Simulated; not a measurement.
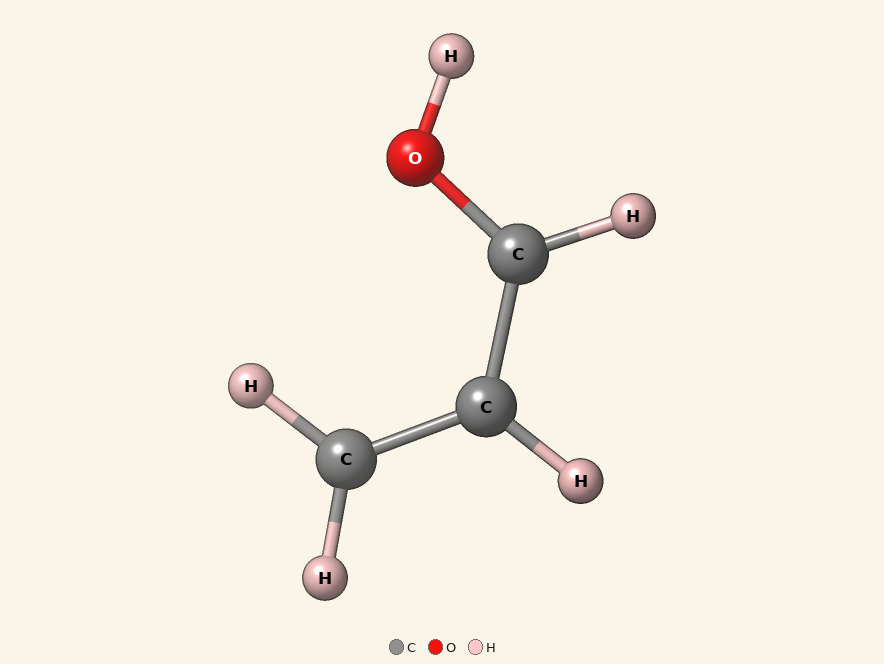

All atoms lie in one plane, which faces the viewer. The species has charge +1 and is a spin singlet. The geometry was computed by an optimisation with PBE-D4/def2-SVP. No frequency run is at hand to confirm it as a minimum.

List the symmetry elements and name the point group.

Answer. It has 1 mirror plane, so the point group is Cs. The group has 2 operations. The geometry is achiral, and symmetry allows a dipole moment.

Cost: the calculation behind this (9 atoms in its input) needed 24 s on 2 threads of Arm Neoverse V2. The host was shared, so the time is rough. The program was a development build.
